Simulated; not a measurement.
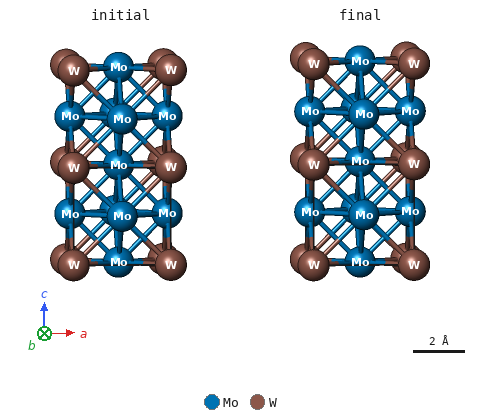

The structure of crystalline Mo3W (built on the Cu3Au (L1_2)_221 type) (coarse preliminary run) before (left) and after (right) a relaxation, at one scale.

The picture is a ball-and-stick view of the cell of the calculation, repeated 1 × 1 × 2 with one cell outlined, seen from a free direction.

Case: Cu3Au (L1_2) type (Pm-3m, No. 221).

The calculation used DFT PBE, scalar-relativistic, plane waves, PAW. (plane-wave cutoff 420 eV; k-point mesh 4 × 4 × 4; occupations gaussian; smearing width 0.1 eV; no spin polarisation; cell and atoms relaxed; force threshold 0.04 eV/Å; at most 70 steps)

Q: Describe what moved and what it gained.

A: The atoms keep their places relative to the cell (all moves are under 0.005 Å). The drawn cell changes as follows: a = b = c 3.889 → 4.018 Å (+3.3 %); the volume changes by +10.3 %. Some distances before and after: Mo–W 2.750 → 2.841 Å, Mo–Mo 2.750 → 2.841 Å. The space group stays Pm-3m (No. 221). After 3 accepted moves (4 points after the start) the energy has fallen by 126 meV per atom. All forces vanish by symmetry, so only the cell relaxes. Pressure: 28.47 GPa at the start and 0.07 GPa at the end. The SCF was repeated once at an unchanged geometry on a basis and grid sized afresh for the cell, which shifted the energy by 0.5 meV per atom at most.

Limits of the set-up: the k-point mesh may be coarse for a cell with partly filled bands.

Timing: the PBE cell relaxation behind this (4 atoms in its input) took 7.1 s on one thread of Arm Neoverse V2, with a peak memory of 0.32 GiB. Launch command: `dft run input.yaml --threads 1 --pin off --max-ram 2560MiB --backend cpu --events-out ev --progress --plain --runs-dir out`. The host was shared, so the time is rough. The program was a development build.
